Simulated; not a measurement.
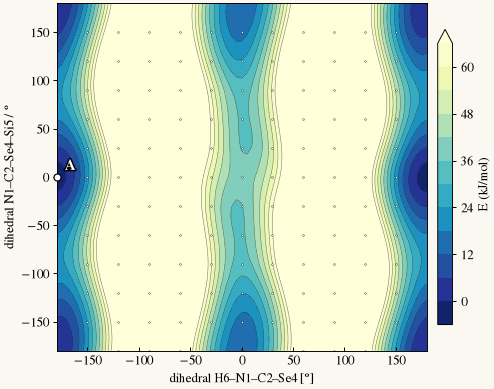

CH₄ClNSeSi, SMILES N=C(Cl)[Se][SiH3]. 
- First axis: dihedral H6–N1–C2–Se4. Second axis: dihedral N1–C2–Se4–Si5.
- Nothing is relaxed (all other coordinates rigid).
- Grid: 12 × 12 points.
- Points are written as (first, second).
- Energies are in kJ/mol, from the relaxed molecule at the same level.
- The dihedral twists a double bond; near 90° a spin-restricted reference is unreliable.
- Method: RKS B3LYP-D4/def2-SVP.

The picture shows filled contours, dots at the grid points, one colour for all values above the top of the scale, the well A. Between grid points the surface is interpolated.

Estimate the position of the minimum and the force constants in these coordinates. Take the well at A.

Answer. The interpolated minimum is at dihedral H6–N1–C2–Se4 ≈ −180°, dihedral N1–C2–Se4–Si5 ≈ 0°. The curvatures there are about 1.9 eV/rad² and 0.8 eV/rad², with a cross term of about −0.1 eV/rad². Round the minimum the two coordinates are weakly coupled (coupling −0.09 in units of the two stiffnesses). (1 eV is 96.5 kJ/mol.)

Timing: the run behind this (9 atoms in its input) took 33 min (wall time) on one thread of Arm Neoverse N1. Command: `dft run input.yaml --threads 1 --pin off --max-ram 2560MiB --backend cpu --events-out ev --progress --plain --runs-dir out`. The host was shared, and the program was a development build.
